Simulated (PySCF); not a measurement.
The calculation's input:

```
{"job": {"kind": "nmr", "xc": "PBE0", "basis": "pcSseg-1"}, "charge": 0, "multiplicity": 1}
C     -1.977276     1.624150     0.617900
Si    -1.362848    -0.174552     0.553375
P     -2.539412    -1.257961    -1.036000
C      0.404029    -0.213675    -0.004540
C      1.533678    -0.250969    -0.420542
C      2.909757    -0.280115    -0.890251
C      3.816185    -0.075092     0.217166
N      4.528817     0.087883     1.094624
H     -1.352296     2.226945     1.268900
H     -2.996103     1.676369     0.991791
H     -1.964829     2.076109    -0.370376
H     -1.420057    -0.810498     1.880657
H     -2.100794    -2.517541    -0.666933
H     -3.683382    -1.367026    -0.263959
H      3.068316     0.513363    -1.629217
H      3.128619    -1.248446    -1.354005
```

Run with:

```sh
OMP_NUM_THREADS=1 python probes_run.py task.json out
```

Geometry: GFN2-xTB.

Level of theory: PySCF 2.14.0, PBE0/pcSseg-1, SCF density, gas phase, non-relativistic.

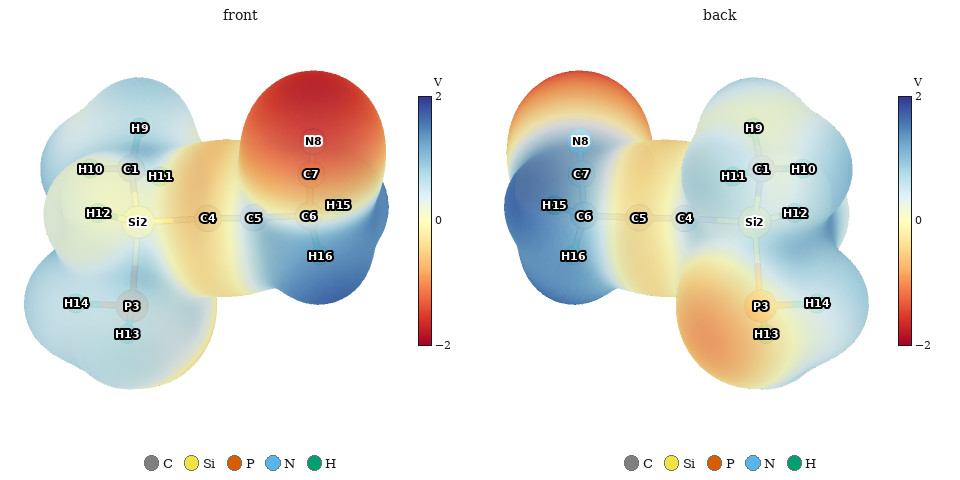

C5H8NPSi. The molecular electrostatic potential painted on the density surface at 0.002 e/bohr³, seen from the front and from behind; red is negative and blue positive.

Question: Where is the surface potential most negative and most positive?

Answer: The most negative region (about −1.8 V) lies over N8, the most positive (about +1.6 V) over H15 and H16. N8 is a likely acceptor of a hydrogen bond.

Question: How polar is the molecule by this calculation?

Answer: Its dipole moment is 2.99 D.

The PBE0/pcSseg-1 NMR shielding run behind this (16 atoms in its input) needed 63 s (wall time) on one thread of Arm Neoverse N1, with a peak memory of 0.84 GiB. The host was shared, so the time is rough.
